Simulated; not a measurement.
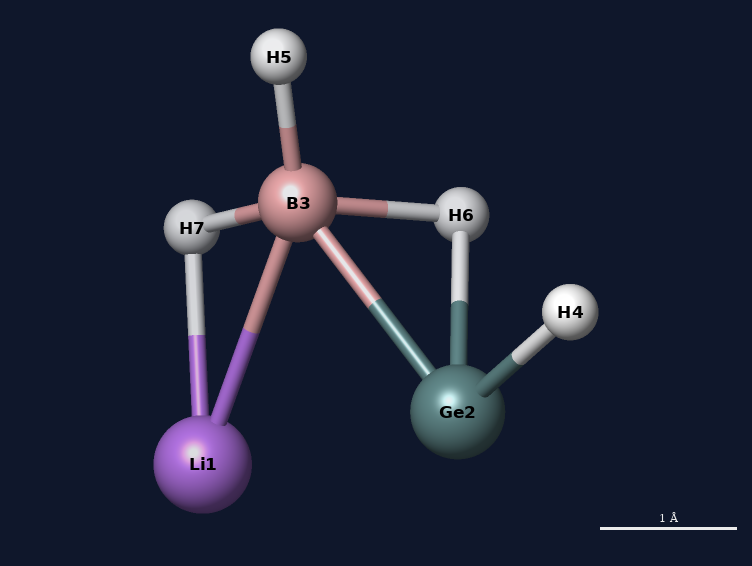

Atoms carry their numbers in the input. The geometry was computed by an optimisation with PBE0-D4/def2-TZVP. No frequency run is at hand to confirm it as a minimum.

Estimate the angles Li1–B3–Ge2, Li1–B3–H5, Li1–B3–H7, Li1–H7–B3, Ge2–B3–H5, Ge2–B3–H6, Ge2–H6–B3, B3–Li1–H7, B3–Ge2–H4, H5–B3–H6, H5–B3–H7, H6–B3–H7.

```json
{"angle": "Li1–B3–Ge2", "degrees": "67.7"}
{"angle": "Li1–B3–H5", "degrees": "154.5"}
{"angle": "Li1–B3–H7", "degrees": "53.1"}
{"angle": "Li1–H7–B3", "degrees": "92.7"}
{"angle": "Ge2–B3–H5", "degrees": "129.1"}
{"angle": "Ge2–B3–H6", "degrees": "62.2"}
{"angle": "Ge2–H6–B3", "degrees": "78.4"}
{"angle": "B3–Li1–H7", "degrees": "34.2"}
{"angle": "B3–Ge2–H4", "degrees": "99.1"}
{"angle": "H5–B3–H6", "degrees": "109.5"}
{"angle": "H5–B3–H7", "degrees": "112.1"}
{"angle": "H6–B3–H7", "degrees": "105.4"}
```

Timing: the PBE0-D4/def2-TZVP run behind this (7 atoms in its input) took 16 s (wall time) on 2 threads of Arm Neoverse V2. The host was shared, so the time is rough. The program was a development build.
